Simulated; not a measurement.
System: ZrS₂, space group P-3m1 (No. 164) (cell built by us, not taken from a database).

Input of the run:
```
crystal:
  lattice:
    - [3.7111430758, 0.0, 0.0]
    - [-1.8555715379, 3.2139441808, 0.0]
    - [0.0, 0.0, 5.8275719928]
  atoms:
    - { symbol: Zr, position: [0.0, 0.0, 0.0] }
    - { symbol: S, position: [0.3333333333, 0.6666666667, 0.2445405605] }
    - { symbol: S, position: [0.6666666667, 0.3333333333, 0.7554594395] }
kpoints:
  mp_grid: { grid: [6, 6, 4] }
hamiltonian:
  xc: r2scan
scf:
  occupations: { method: fixed }
dielectric: {}
```

Run as:
```bash
dft run input.yaml --threads 2 --pin off --max-ram 20275MiB --backend cpu --events-out ev --progress --plain --runs-dir out
```

Method: Born effective charges by linear response at the zone centre, in units of the proton charge, Cartesian axes of the given cell; DFT, r2SCAN, plane waves, PAW. Level: r2SCAN, no spin polarisation.

periodic directions 3; potentials PAW; wave cutoff 500 eV; k mesh 6×6×4.

What does the calculation give for the mean Born effective charge of each atom? The cases: Zr; S 1; S 2.

The largest in size is that of Zr, 5.16 e, and the charges add up to 0.00 e. Zr is the most anisotropic: its diagonal components run from 1.96 to 6.76 e.

```
atom  mean Born effective charge (e)  Born charge xx (e)  Born charge zz (e)
  Zr                            5.16               6.761               1.962
 S 1                           -2.58              -3.380              -0.981
 S 2                           -2.58              -3.380              -0.981
```

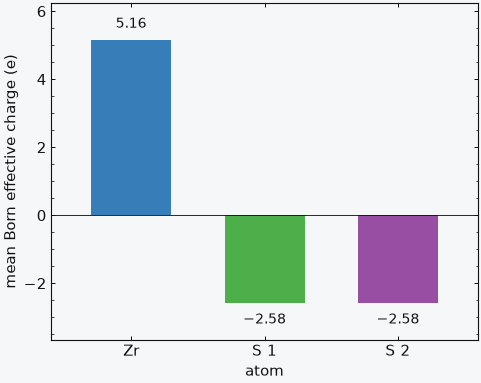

The run behind this (3 atoms in its input) took 88 s of wall time on 2 threads of AMD EPYC 7R13 (Zen 3), with a peak memory of 1.6 GiB. The host was shared, and the program was a development build.
